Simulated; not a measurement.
# How the atoms of Mo₂C vibrate

A single layer of Mo₂C with a hexagonal cell, 2.3 Å from its lowest to its highest nuclei. The arrows show how the atoms move in three of the vibrations at the zone centre; half a period later all arrows turn round. Modes computed with PBEsol by linear response (a plane-wave cutoff of 420 eV and 18 × 18 × 1 k-points).

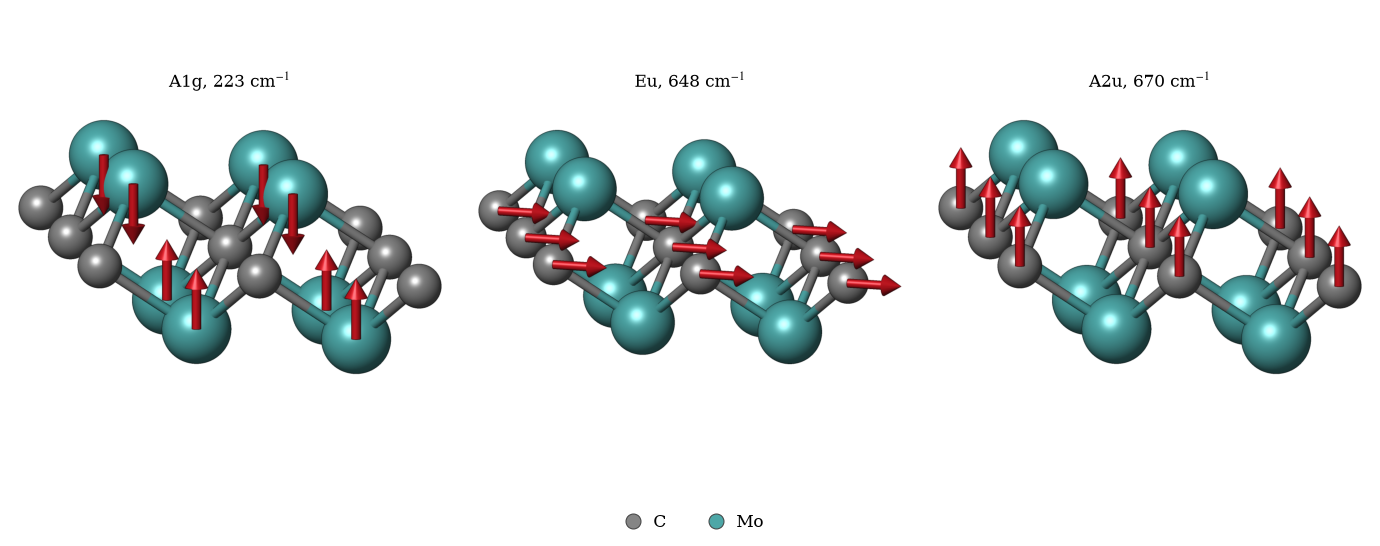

The A1g mode at 223 cm⁻¹: only Mo atoms move. The Eu mode at 648 cm⁻¹ is twofold, so the motion can also point elsewhere; in it C has 94 % of the kinetic energy. The A2u mode at 670 cm⁻¹: C has 94 % of the kinetic energy.

The run (DFPT phonons, PBEsol, Mo2C, 3 atoms, k-mesh 18×18×1, cutoff 420 eV) took 42 s on 8 threads of Arm Neoverse V2, shared host.
